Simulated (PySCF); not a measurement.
# Geometry relaxation of C$_{2}$H$_{3}$Cl$_{3}$Si

System: C$_{2}$H$_{3}$Cl$_{3}$Si, SMILES C=C[Si](Cl)(Cl)Cl.
Method: PBE0-D3(BJ)/def2-SVP geometry optimisation from a GFN2-xTB Hessian, gas phase (PySCF 2.14.0).

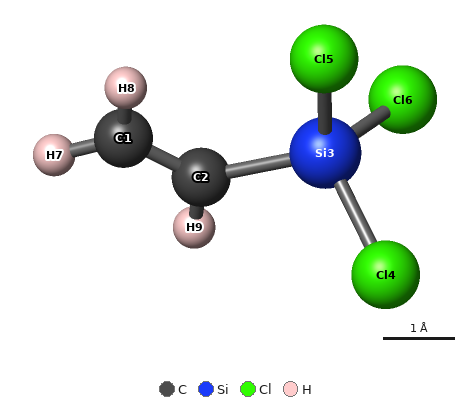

Fig. 1: The starting structure (ball-and-stick view, seen at a tilt; atoms are numbered from 1 in the order of the input). Bond lengths as drawn: Cl–Si 2.02 Å, C–C 1.33 Å, C–H 1.08 Å and C–Si 1.89 Å.

**The input**
```
{"job": {"kind": "geom", "xc": "PBE0", "basis": "def2-SVP", "d3": "d3bj", "grid": 1, "maxiter": 40}, "charge": 0, "multiplicity": 1}
C     -1.620315    -0.124518     0.044682
C     -0.432897    -0.432326    -0.457043
Si     1.218929     0.234740     0.161190
Cl     2.394905    -1.306333     0.742558
Cl     0.937357     1.483553     1.722465
Cl     2.145035     1.234504    -1.335499
H     -2.533125    -0.538151    -0.353082
H     -1.729553     0.554661     0.874089
H     -0.390051    -1.121756    -1.291813
```

The first line tells a small driver script what to run in PySCF; the rest is the geometry in Å.

Launch command:
```bash
OMP_NUM_THREADS=1 python <driver script> task.json out
```

**Log**
```
step      E/eV     max force
  0    -47538.54344   1.4947
  1    -47538.60426   0.3337
  2    -47538.61065   0.0689
  3    -47538.60966   0.1205
  4    -47538.61095   0.0421
  5    -47538.61119   0.0147
```

**Trajectory as extended XYZ (Å, eV, eV/Å), 6 frames, from step=0 to step=5**
```
9
Properties=species:S:1:pos:R:3:forces:R:3 step=0 energy=-47538.54344
C    -1.6203   -0.1245    0.0447    0.0230   0.1230   0.1360
C    -0.4329   -0.4323   -0.4570    1.1160   0.3100   0.2460
Si    1.2189    0.2347    0.1612   -1.3000  -0.5290  -0.5140
Cl    2.3949   -1.3063    0.7426    0.3920  -0.4200   0.1540
Cl    0.9374    1.4836    1.7225   -0.1020   0.4190   0.5450
Cl    2.1450    1.2345   -1.3355    0.2940   0.2520  -0.4100
H    -2.5331   -0.5382   -0.3531   -0.5020  -0.2620  -0.2650
H    -1.7296    0.5547    0.8741   -0.0420   0.4310   0.5200
H    -0.3901   -1.1218   -1.2918    0.1210  -0.3250  -0.4110
9
Properties=species:S:1:pos:R:3:forces:R:3 step=1 energy=-47538.60426
C    -1.6145   -0.1022    0.0438    0.0130   0.0140   0.0280
C    -0.4272   -0.4577   -0.4597   -0.0320  -0.0700  -0.0500
Si    1.1797    0.2067    0.1474    0.2930   0.1020   0.1230
Cl    2.4652   -1.3008    0.7289   -0.2240   0.1720  -0.0650
Cl    0.8801    1.4600    1.7602    0.0190  -0.1470  -0.1870
Cl    2.1450    1.2552   -1.3429   -0.1390  -0.0970   0.1320
H    -2.5512   -0.5128   -0.3509    0.0410   0.0200   0.0110
H    -1.7004    0.6130    0.8707    0.0170  -0.0390  -0.0390
H    -0.3866   -1.1771   -1.2900    0.0130   0.0460   0.0470
9
Properties=species:S:1:pos:R:3:forces:R:3 step=2 energy=-47538.61065
C    -1.6028   -0.1287    0.0654   -0.0070   0.0050   0.0010
C    -0.4203   -0.4303   -0.4822   -0.0630  -0.0100  -0.0260
Si    1.1835    0.2224    0.1436   -0.0090   0.0200   0.0040
Cl    2.3860   -1.3099    0.7853    0.0420   0.0050  -0.0080
Cl    0.8774    1.5110    1.7137    0.0140  -0.0190  -0.0240
Cl    2.1689    1.2109   -1.3610   -0.0120  -0.0150   0.0370
H    -2.5405   -0.5285   -0.3378    0.0320   0.0140   0.0260
H    -1.6818    0.5311    0.9381    0.0040  -0.0290  -0.0570
H    -0.3801   -1.0936   -1.3576    0.0000   0.0300   0.0480
9
Properties=species:S:1:pos:R:3:forces:R:3 step=3 energy=-47538.60966
C    -1.6060   -0.0972    0.0383    0.0260  -0.0140  -0.0130
C    -0.4178   -0.4635   -0.4538   -0.0190   0.0270   0.0420
Si    1.1854    0.2122    0.1544   -0.1060  -0.0390  -0.0420
Cl    2.4382   -1.3070    0.7150    0.0580  -0.0370   0.0210
Cl    0.8869    1.4451    1.7634   -0.0060   0.0370   0.0440
Cl    2.1057    1.2692   -1.3387    0.0640   0.0340  -0.0450
H    -2.5413   -0.5112   -0.3520   -0.0130   0.0020  -0.0060
H    -1.6917    0.6319    0.8508    0.0020  -0.0050   0.0090
H    -0.3692   -1.1950   -1.2699   -0.0060  -0.0050  -0.0110
9
Properties=species:S:1:pos:R:3:forces:R:3 step=4 energy=-47538.61095
C    -1.6077   -0.1074    0.0478   -0.0210  -0.0030  -0.0010
C    -0.4227   -0.4538   -0.4634    0.0420   0.0010   0.0030
Si    1.1827    0.2122    0.1483    0.0050  -0.0030   0.0040
Cl    2.4350   -1.3016    0.7377   -0.0110  -0.0030   0.0010
Cl    0.8787    1.4648    1.7444   -0.0030   0.0090   0.0140
Cl    2.1375    1.2480   -1.3422   -0.0050   0.0050  -0.0150
H    -2.5448   -0.5136   -0.3463   -0.0060  -0.0050  -0.0050
H    -1.6891    0.5976    0.8805   -0.0040   0.0220   0.0300
H    -0.3793   -1.1619   -1.2993    0.0020  -0.0240  -0.0300
9
Properties=species:S:1:pos:R:3:forces:R:3 step=5 energy=-47538.61119
C    -1.6066   -0.1097    0.0494   -0.0070   0.0010   0.0040
C    -0.4214   -0.4517   -0.4656   -0.0020  -0.0030  -0.0030
Si    1.1826    0.2139    0.1488    0.0120   0.0080   0.0030
Cl    2.4277   -1.3036    0.7445   -0.0010   0.0060  -0.0050
Cl    0.8804    1.4707    1.7436   -0.0010  -0.0070  -0.0110
Cl    2.1372    1.2442   -1.3470   -0.0060  -0.0060   0.0090
H    -2.5439   -0.5148   -0.3466    0.0030   0.0000   0.0020
H    -1.6879    0.5904    0.8875   -0.0020   0.0010   0.0010
H    -0.3779   -1.1549   -1.3071    0.0030   0.0010   0.0000
```

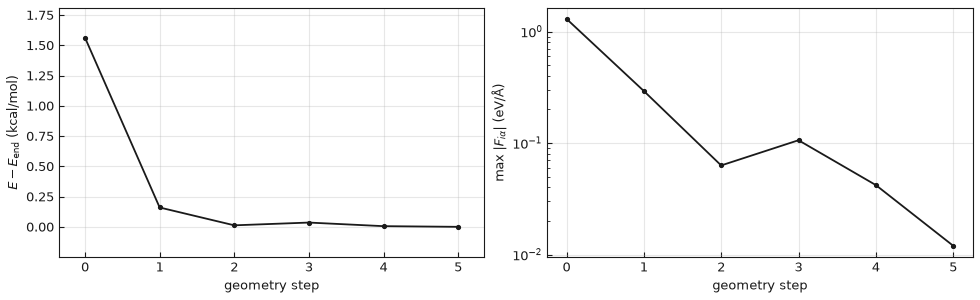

Fig. 2: Progress of the relaxation, step by step (steps are counted from 0).

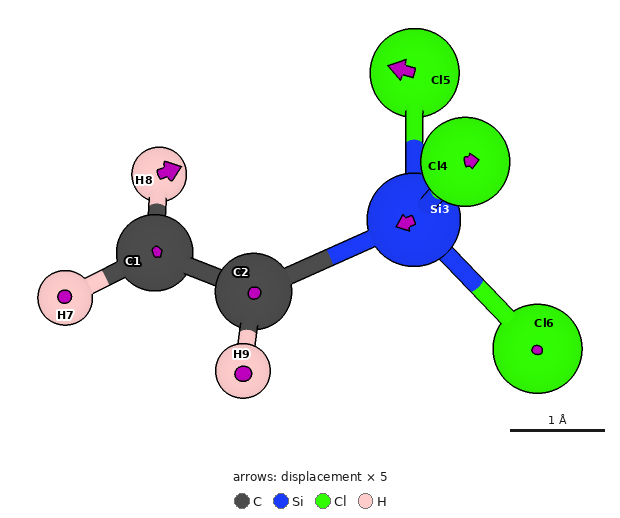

Fig. 3: The starting structure with the displacements as pink arrows, magnified 5 times (ball-and-stick view, seen at a tilt). The two geometries are laid on each other by the best rigid fit. Over 5 geometry steps the energy falls by 1.56 kcal/mol. Largest force component: 1.3 eV/Å at the start, 0.012 eV/Å at the end. Cl5 moves most after the best rigid fit: 0.062 Å. By element the largest moves are Cl 0.062 Å, H 0.056 Å, Si 0.044 Å, C 0.024 Å. Among the contacts that change: C2–Si3 1.886 → 1.842 Å, Si3–Cl4 2.024 → 2.051 Å, C1–H7 1.078 → 1.095 Å, C1–C2 1.325 → 1.337 Å. (Atoms are counted from 1 in the order of the input.)

**Results in brief**

| quantity | value |
| --- | --- |
| outcome | converged |
| total energy | −1747.011753 hartree |
| hardware | 1 CPU thread, shared host |
| wall time | 34 s |
| peak memory | 0.46 GiB |

Hardware: one thread of Intel Xeon at 2.6 GHz. The machine was shared with other jobs.
